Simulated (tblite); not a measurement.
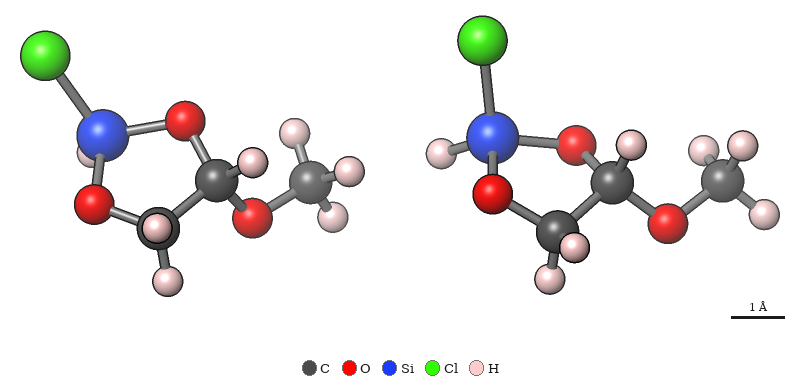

Two geometries of C$_{3}$H$_{7}$ClO$_{3}$Si, drawn at one scale. One is the start of a relaxation, the other its converged end. Style: ball-and-stick. Shown at a tilt.

Method: GFN2-xTB geometry optimisation, gas phase in tblite 0.8.0. 

### Which geometry has the lower energy?

The left one is the relaxed one. After 79 geometry steps the energy has fallen by 8.86 kcal/mol. An H atom moves most after the best rigid fit: 1.06 Å. Largest moves by element: H 1.06 Å, O 0.92 Å, Cl 0.81 Å, C 0.31 Å, Si 0.21 Å. Some distances before and after: Cl–Si 2.032 → 1.980 Å, C–O 1.443 → 1.394 Å, O–Si 1.681 → 1.640 Å, C–O 1.421 → 1.386 Å. Bond angles that change, for instance: C–O–Si 106.0° → 112.2°, O–Si–Cl 107.0° → 112.9°, C–O–Si 106.5° → 111.0°. Among other motions, torsion angles change about C–O by about 50°, C–C by about 50°, O–Si by about 35°. The run took 1.1 s on 1 thread of Arm Neoverse N1 (shared host).
